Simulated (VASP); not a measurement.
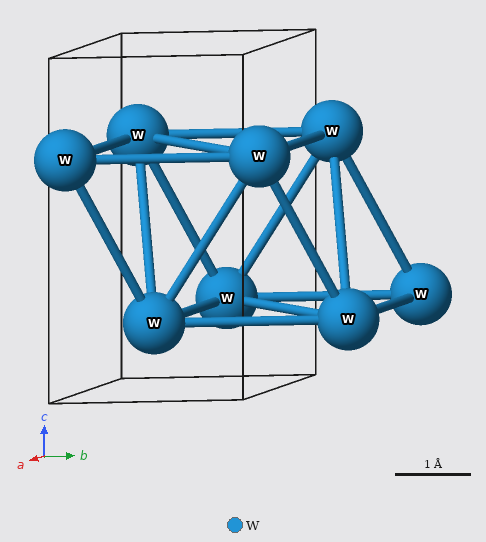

**Figure 1.** The input geometry (ball-and-stick view of the cell of the calculation, repeated 2 × 2 × 1, seen slightly off an axis). Near neighbours in the crystal (not all of them lie inside the picture): W has 12 W at 2.64 to 2.80 Å.

**W: single-point calculation**

System: W (P6₃/mmc, 2 atoms in the cell).
Method: Kohn-Sham DFT of a periodic cell, PBEsol, VASP PAW PBE potentials, recommended, no spin polarisation (VASP 6.6.1).

It belongs to a series of runs on one base structure; here: volume × 0.88.

## INCAR
```
PREC = Accurate ; ENCUT = 520
EDIFF = 1E-6 ; ISMEAR = -1
SIGMA = 0.1 ; LREAL = F
LASPH = T ; NELM = 60
ALGO = Normal ; ISIF = 2
LWAVE = F ; LCHARG = F
GGA = PS ; NBANDS = 21
```

## KPOINTS
```
Automatic mesh
0
Gamma
  15 15 7
```

## POSCAR
```
W
1.0
    2.6380294556      0.0000000000      0.0000000000
   -1.3190147278      2.2846005245      0.0000000000
    0.0000000000      0.0000000000      4.6882060032
W
2
Direct
    0.3333333333      0.6666666667      0.2500000000
    0.6666666667      0.3333333333      0.7500000000
```

Hardware: 1 thread of Intel Xeon @ 2.90GHz (Ice Lake), 176 GiB of memory available, shared host.

Launch command:
```bash
cat potpaw_PBE.64/W_sv/POTCAR > POTCAR
mpirun -np 1 vasp_std > vasp.out
```

## OSZICAR
```
N       E                     dE             d eps       ncg     rms          rms(c)
DAV:   1     0.291415565511E+03    0.29142E+03   -0.17015E+04  4568   0.161E+03
DAV:   2    -0.178189746940E+02   -0.30923E+03   -0.30139E+03  4879   0.475E+02
DAV:   3    -0.270686448144E+02   -0.92497E+01   -0.90956E+01  5141   0.830E+01
DAV:   4    -0.271449333728E+02   -0.76289E-01   -0.76070E-01  4951   0.790E+00
DAV:   5    -0.271456605054E+02   -0.72713E-03   -0.72712E-03  5111   0.777E-01    0.372E+01
DAV:   6    -0.263179899492E+02    0.82767E+00   -0.82894E-01  4959   0.906E+00    0.167E+01
DAV:   7    -0.260645649510E+02    0.25342E+00   -0.54949E-01  5030   0.676E+00    0.555E-01
DAV:   8    -0.260564832734E+02    0.80817E-02   -0.13404E-02  4731   0.128E+00    0.966E-02
DAV:   9    -0.260563972547E+02    0.86019E-04   -0.19657E-04  5310   0.132E-01    0.429E-02
DAV:  10    -0.260564040249E+02   -0.67703E-05   -0.24024E-05  4984   0.457E-02    0.110E-02
DAV:  11    -0.260564046653E+02   -0.64035E-06   -0.91307E-07  3180   0.873E-03
   1 F= -.26056405E+02 E0= -.26025296E+02  d E =-.622166E-01
```

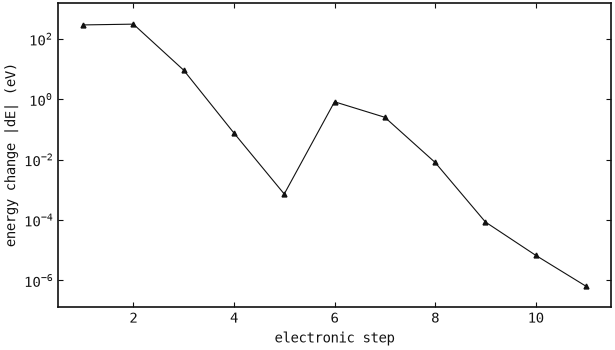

**Figure 2.** Convergence of the self-consistent field: energy change |dE| against the electronic step. It takes 11 electronic steps. The density is held fixed in the first few steps, and dE rises again when its update begins.

## Parts of OUTCAR
```
PREC = Accurate
   ENCUT = 520
   EDIFF = 1E-6
   ISMEAR = -1
   LREAL = F
   LASPH = T
   NELM = 60
   ISIF = 2
   GGA = PS

 ion  position               nearest neighbor table
   1  0.333  0.667  0.250-   2 2.80   2 2.80   2 2.80   2 2.80   2 2.80   2 2.80
   2  0.667  0.333  0.750-   1 2.80   1 2.80   1 2.80   1 2.80   1 2.80   1 2.80

  LATTYP: Found a hexagonal cell.
 ALAT       =     2.6380294556
 C/A-ratio  =     1.7771621137

  Lattice vectors:

 A1 = (   2.6380294556,   0.0000000000,   0.0000000000)
 A2 = (  -1.3190147278,   2.2846005245,   0.0000000000)
 A3 = (   0.0000000000,   0.0000000000,   4.6882060032)

Analysis of symmetry for initial positions (statically):
=====================================================================
 Subroutine PRICEL returns:
 Original cell was already a primitive cell.

 Routine SETGRP: Setting up the symmetry group for a
 hexagonal supercell.

 Subroutine GETGRP returns: Found 24 space group operations
 (whereof 12 operations were pure point group operations)
 out of a pool of 24 trial point group operations.

The static configuration has the point symmetry D_3d.
 The point group associated with its full space group is D_6h.

Analysis of symmetry for dynamics (positions and initial velocities):
=====================================================================
 Subroutine PRICEL returns:
 Original cell was already a primitive cell.

 Routine SETGRP: Setting up the symmetry group for a
 hexagonal supercell.

 Subroutine GETGRP returns: Found 24 space group operations
 (whereof 12 operations were pure point group operations)
 out of a pool of 24 trial point group operations.

The dynamic configuration has the point symmetry D_3d.
 The point group associated with its full space group is D_6h.

 Subroutine INISYM returns: Found 24 space group operations
 (whereof 12 operations are pure point group operations),
 and found     1 'primitive' translations

----------------------------------------------------------------------------------------

                                     Primitive cell

  volume of cell :      28.2551

  direct lattice vectors                    reciprocal lattice vectors
     2.638029456  0.000000000  0.000000000     0.379070824  0.218856642  0.000000000
    -1.319014728  2.284600525  0.000000000     0.000000000  0.437713285  0.000000000
     0.000000000  0.000000000  4.688206003     0.000000000  0.000000000  0.213301207

  length of vectors
     2.638029456  2.638029456  4.688206003     0.437713285  0.437713285  0.213301207

  position of ions in fractional coordinates (direct lattice)
     0.333333333  0.666666667  0.250000000
     0.666666667  0.333333333  0.750000000

  ion indices of the primitive-cell ions
   primitive index   ion index
                 1           1
                 2           2

----------------------------------------------------------------------------------------

 KPOINTS: Automatic mesh

Automatic generation of k-mesh.
 Grid dimensions read from file:
 generate k-points for:   15   15    7

 Generating k-lattice:

  Cartesian coordinates                     Fractional coordinates (reciprocal lattice)
     0.025271388  0.014590443  0.000000000     0.066666667  0.000000000  0.000000000
     0.000000000  0.029180886  0.000000000     0.000000000  0.066666667  0.000000000
     0.000000000  0.000000000  0.030471601     0.000000000  0.000000000  0.142857143

  Length of vectors
     0.029180886  0.029180886  0.030471601

  Shift w.r.t. Gamma in fractional coordinates (k-lattice)
     0.000000000  0.000000000  0.000000000

 Subroutine IBZKPT returns following result:
 ===========================================

 Found    108 irreducible k-points:

 Following reciprocal coordinates:
            Coordinates               Weight
  0.000000  0.000000  0.000000      1.000000
  0.066667  0.000000  0.000000      6.000000
  0.133333  0.000000  0.000000      6.000000
  0.200000 -0.000000  0.000000      6.000000
  0.266667  0.000000  0.000000      6.000000
  0.333333 -0.000000  0.000000      6.000000
  0.400000 -0.000000  0.000000      6.000000
  0.466667  0.000000  0.000000      6.000000
  0.066667  0.066667  0.000000      6.000000
  0.133333  0.066667  0.000000     12.000000
  0.200000  0.066667  0.000000     12.000000
  0.266667  0.066667  0.000000     12.000000
  0.333333  0.066667  0.000000     12.000000
  0.400000  0.066667  0.000000     12.000000
  0.466667  0.066667  0.000000      6.000000
  0.133333  0.133333  0.000000      6.000000
  0.200000  0.133333  0.000000     12.000000
  0.266667  0.133333  0.000000     12.000000
  0.333333  0.133333  0.000000     12.000000
  0.400000  0.133333  0.000000     12.000000
  0.200000  0.200000  0.000000      6.000000
  0.266667  0.200000  0.000000     12.000000
  0.333333  0.200000  0.000000     12.000000
  0.400000  0.200000  0.000000      6.000000
 [... further k-points ...]
   k-points           NKPTS =    108   k-points in BZ     NKDIM =    108   number of bands    NBANDS=     21
   number of dos      NEDOS =    301   number of ions     NIONS =      2
   total plane-waves  NPLWV =  14400
   dimension x,y,z NGX =    20 NGY =   20 NGZ =   36
   dimension x,y,z NGXF=    40 NGYF=   40 NGZF=   72
   ions per type =               2
   NGX,Y,Z   is equivalent  to a cutoff of  12.60, 12.60, 12.77 a.u.
   NGXF,Y,Z  is equivalent  to a cutoff of  25.21, 25.21, 25.53 a.u.
 SYSTEM =  unknown system
   PREC   = accura    normal or accurate (medium, high low for compatibility)
   ISTART =      0    job   : 0-new  1-cont  2-samecut
   ICHARG =      2    charge: 1-file 2-atom 10-const
   ISPIN  =      1    spin polarized calculation?
   LNONCOLLINEAR =      F non collinear calculations
   LSORBIT =      F    spin-orbit coupling
   LASPH  =      T    aspherical Exc in radial PAW
   ENCUT  =  520.0 eV  38.22 Ry    6.18 a.u.   4.90  4.90  8.72*2*pi/ulx,y,z
   NELM   =     60;   NELMIN=  2; NELMDL= -5     # of ELM steps
   EDIFF  = 0.1E-05   stopping-criterion for ELM
   LREAL  =      F    real-space projection
   EDIFFG = 0.1E-04   stopping-criterion for IOM
   NSW    =      0    number of steps for IOM
   IBRION =     -1    ionic relax: 0-MD 1-quasi-New 2-CG
   NFREE  =      0    steps in history (QN), initial steepest desc. (CG)
   ISIF   =      2    stress and relaxation
   ISYM   =      2    0-nonsym 1-usesym 2-fastsym
   POTIM  = 0.5000    time-step for ionic-motion
   TEBEG  =    0.0;   TEEND  =   0.0 temperature during run
   PSTRESS=    0.0 pullay stress
   NELECT =      28.0000    total number of electrons
   NUPDOWN=      -1.0000    fix difference up-down
   EMIN   =  10.00;   EMAX   =-10.00  energy-range for DOS
   EFERMI =   0.00;   METHOD = LEGACY
   ISMEAR =    -1;   SIGMA  =   0.10  broadening in eV -4-tet -1-fermi 0-gaus
   EFERMI_NEDOS =   21; number of points for ismear=-14 and -15
   IALGO  =     38    algorithm
   IMIX   =      4    mixing-type and parameters
     AMIX     =   0.40;   BMIX     =  1.00
     AMIX_MAG =   1.60;   BMIX_MAG =  1.00
  volume/ion in A,a.u.               =      14.13        95.34
  Fermi-wavevector in a.u.,A,eV,Ry     =   1.632157  3.084330 36.245063  2.663937
  Thomas-Fermi vector in A             =   2.724174
   LORBIT       =      0    0 simple, 1 ext, 2 COOP (PROOUT), +10 PAW based schemes
   GGA     = PS    functional components
   LHFCALC =     F    Hartree Fock is set to
   AEXX    =    0.0000 exact exchange contribution
   IVDW    =     0    specifies the selected vdW correction
   LEPSILON=     F    determine dielectric tensor
   LRPA    =     F    only Hartree local field effects (RPA)
 non-spin polarized calculation
  energy-cutoff  :      520.00
  volume of cell :       28.26
 maximum number of plane-waves:       786
 NGX is ok and might be reduce to    20
   NGX =  9   NGY =  9   NGZ = 17

 number of electron      28.0000007 magnetization

 Free energy of the ion-electron system (eV)
  ---------------------------------------------------
  ext. energy  EPLUGINS =         0.00000000
  ---------------------------------------------------
  free energy    TOTEN  =       -26.05640467 eV

  energy without entropy =      -25.99418802  energy(sigma->0) =      -26.02529634

 E-fermi :  12.6317     XC(G=0): -14.4053     alpha+bet :-20.4471

 val. band max:       12.6209024765   @ k =   0.1333   0.0000   0.2857
 cond. band min:      12.6369319668   @ k =   0.3333   0.1333   0.1429
 fundamental gap:      0.0160294903
 Fermi energy:        12.6317129403

 k-point     1 :       0.0000    0.0000    0.0000
  band No.  band energies     occupation
      1     -60.8998      2.00000
      2     -60.7555      2.00000
      3     -26.0326      2.00000
      4     -24.4868      2.00000
      5     -24.2823      2.00000
      6     -24.2823      2.00000
      7     -24.1290      2.00000
      8     -24.1290      2.00000
      9       2.7478      2.00000
     10       5.9125      2.00000
     11      10.4930      2.00000
     12      11.9438      1.99794
     13      11.9438      1.99794
     14      12.6751      0.78639
     15      12.6751      0.78639
     16      12.7949      0.32719
     17      14.9264      0.00000
     18      14.9264      0.00000
     19      17.7715      0.00000
     20      17.7715      0.00000
     21      23.4878      0.00000

 k-point     2 :       0.0667    0.0000    0.0000
  band No.  band energies     occupation
      1     -60.8902      2.00000
      2     -60.7486      2.00000
      3     -26.0064      2.00000
      4     -24.4898      2.00000
      5     -24.3687      2.00000
      6     -24.3057      2.00000
      7     -24.2171      2.00000
      8     -24.1439      2.00000
      9       2.9724      2.00000
     10       6.1509      2.00000
     11      10.5330      2.00000
     12      11.8028      1.99950
     13      12.1570      1.98280
     14      12.3465      1.89089
     15      12.4655      1.68099
     16      12.8832      0.14961
     17      14.5679      0.00000
     18      14.7321      0.00000
     19      17.8746      0.00000
     20      18.3983      0.00000
     21      23.4929      0.00000

 k-point     3 :       0.1333    0.0000    0.0000
  band No.  band energies     occupation
      1     -60.8627      2.00000
      2     -60.7292      2.00000
      3     -25.9303      2.00000
      4     -24.6100      2.00000
      5     -24.5001      2.00000
      6     -24.4598      2.00000
      7     -24.3702      2.00000
      8     -24.1871      2.00000
      9       3.6045      2.00000
     10       6.7896      2.00000
     11      10.4370      2.00000
     12      11.3158      2.00000
     13      11.6009      1.99993
     14      12.1322      1.98655
     15      12.7865      0.35072
     16      13.4965      0.00035
     17      13.8492      0.00001
     18      14.2633      0.00000
     19      18.0840      0.00000
     20      19.7162      0.00000
     21      23.3837      0.00000

 k-point     4 :       0.2000   -0.0000    0.0000
  band No.  band energies     occupation
      1     -60.8215      2.00000
      2     -60.7010      2.00000
      3     -25.8116      2.00000
      4     -24.9579      2.00000
      5     -24.8017      2.00000
      6     -24.5210      2.00000
      7     -24.4619      2.00000
      8     -24.2520      2.00000
      9       4.5191      2.00000
     10       7.4997      2.00000
     11      10.1395      2.00000
     12      10.2255      2.00000
     13      11.0876      2.00000
     14      12.6619      0.85016
     15      13.0586      0.02762
     16      13.7006      0.00005
     17      13.8018      0.00002
     18      14.4795      0.00000
     19      18.2615      0.00000
     20      21.1996      0.00000
     21      23.0366      0.00000

 k-point     5 :       0.2667    0.0000    0.0000
  band No.  band energies     occupation
      1     -60.7729      2.00000
      2     -60.6696      2.00000
      3     -25.6627      2.00000
      4     -25.3460      2.00000
      5     -25.1749      2.00000
      6     -24.5636      2.00000
      7     -24.5566      2.00000
      8     -24.3276      2.00000
      9       5.5047      2.00000
     10       7.6282      2.00000
     11       9.0458      2.00000
     12      10.4680      2.00000
     13      10.8587      2.00000
     14      12.3272      1.90918
     15      13.1626      0.00985
     16      13.8559      0.00001
     17      15.1464      0.00000
     18      15.7662      0.00000
     19      18.3570      0.00000
     20      22.5489      0.00000
     21      22.6151      0.00000

 [... the levels of 18 k-points are left out ...]

 k-point    24 :       0.4000    0.2000    0.0000
  band No.  band energies     occupation
      1     -60.6332      2.00000
      2     -60.6039      2.00000
      3     -25.9386      2.00000
      4     -25.7310      2.00000
      5     -25.1751      2.00000
      6     -25.1163      2.00000
      7     -24.9234      2.00000
      8     -24.8093      2.00000
      9       7.4363      2.00000
     10       8.2469      2.00000
     11       8.3950      2.00000
     12      10.9344      2.00000
     13      10.9944      2.00000
     14      11.0659      2.00000
     15      12.6926      0.70480
     16      16.6204      0.00000
     17      16.8946      0.00000
     18      17.6434      0.00000
     19      21.8976      0.00000
     20      22.5408      0.00000
     21      23.2454      0.00000

 [... further k-points ...]

------------------------ aborting loop because EDIFF is reached ----------------------------------------

  FORCE on cell =-STRESS in cart. coord.  units (eV):
  Direction    XX          YY          ZZ          XY          YZ          ZX
  --------------------------------------------------------------------------------------
  -------------------------------------------------------------------------------------
  Total        9.5258364      9.5258364      7.6930194      0.0000000     -0.0000000      0.0000000
  in kB      540.1533857    540.1533857    436.2252616      0.0000000     -0.0000000      0.0000000
  external PRESSURE =     505.5106777 kB  Pullay stress =       0.0000000 kB

 VOLUME and BASIS-vectors are now :
 -----------------------------------------------------------------------------
  energy-cutoff  :      520.00
  volume of cell :       28.26
      direct lattice vectors                 reciprocal lattice vectors
     2.638029456  0.000000000  0.000000000     0.379070824  0.218856642  0.000000000
    -1.319014728  2.284600525  0.000000000     0.000000000  0.437713285  0.000000000
     0.000000000  0.000000000  4.688206003     0.000000000  0.000000000  0.213301207

 POSITION                                       TOTAL-FORCE (eV/Angst)
 -----------------------------------------------------------------------------------
     -0.00000      1.52307      1.17205        -0.000000     -0.000000      0.000000
      1.31901      0.76153      3.51615         0.000000      0.000000      0.000000
 -----------------------------------------------------------------------------------
    total drift:                               -0.000000      0.000000     -0.000000

  FREE ENERGIE OF THE ION-ELECTRON SYSTEM (eV)
  ---------------------------------------------------
  free  energy   TOTEN  =       -26.0564046653 eV

  energy  without entropy=      -25.9941880183  energy(sigma->0) =      -26.02529634
```

## CONTCAR
```
W
   1.00000000000000
     2.6380294555999999    0.0000000000000000    0.0000000000000000
    -1.3190147278000000    2.2846005245000001    0.0000000000000000
     0.0000000000000000    0.0000000000000000    4.6882060032000004
  W
     2
Direct
     0.3333333332999970    0.6666666667000030    0.2500000000000000
     0.6666666667000030    0.3333333332999970    0.7500000000000000

  0.00000000E+00  0.00000000E+00  0.00000000E+00
  0.00000000E+00  0.00000000E+00  0.00000000E+00
```

## Summary

- outcome: converged
- space group (tolerance 0.01 Å): P6₃/mmc (194)
- electrons treated: 28
- free energy: −26.0564 eV
- Fermi energy: 12.632 eV
- gap on the k-point mesh: none (metallic)
- pressure: 50.55 GPa
- largest force (length of the vector): under 0.001 eV/Å
- wall time: 39 s
- peak memory: 0.17 GiB

Spin–orbit coupling is left out, which matters for W. The cell is under a pressure of 51 GPa at this level, so it is not at its equilibrium volume.
